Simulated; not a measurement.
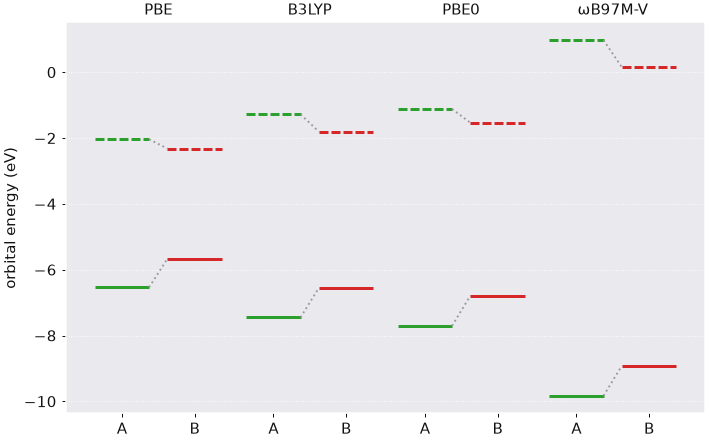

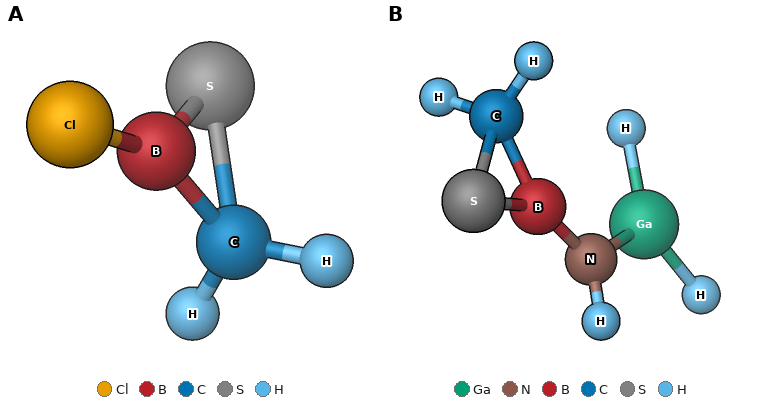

One change: A, CH₂BClS (SMILES ClB1CS1), becomes B, CH₅BGaNS (SMILES [GaH2][NH]B1CS1). Cl on B is replaced by GaNH₃ (bound through N). HOMO (solid) and LUMO (dashed) computed in def2-TZVPP at PBE0-D4/def2-TZVP geometries, both minima by their frequencies, gas phase. Empty levels above zero depend strongly on the basis.

**What does the change do to HOMO and LUMO?**

PBE: the HOMO rises by 0.86 eV, the LUMO falls by 0.28 eV, and the separation goes from 4.49 to 3.35 eV. B3LYP: the HOMO rises by 0.89 eV, the LUMO falls by 0.52 eV, and the separation goes from 6.17 to 4.75 eV. PBE0: the HOMO rises by 0.91 eV, the LUMO falls by 0.42 eV, and the separation goes from 6.59 to 5.26 eV. ωB97M-V: the HOMO rises by 0.91 eV, the LUMO falls by 0.82 eV, and the separation goes from 10.80 to 9.08 eV.

**Do the functionals agree on the effect?**

They agree on the direction for both levels; the HOMO shift lies between 0.86 and 0.91 eV and the LUMO shift between −0.82 and −0.28 eV, while the separations themselves differ by up to 6.3 eV between functionals.

Note: one conformer of each flexible molecule.
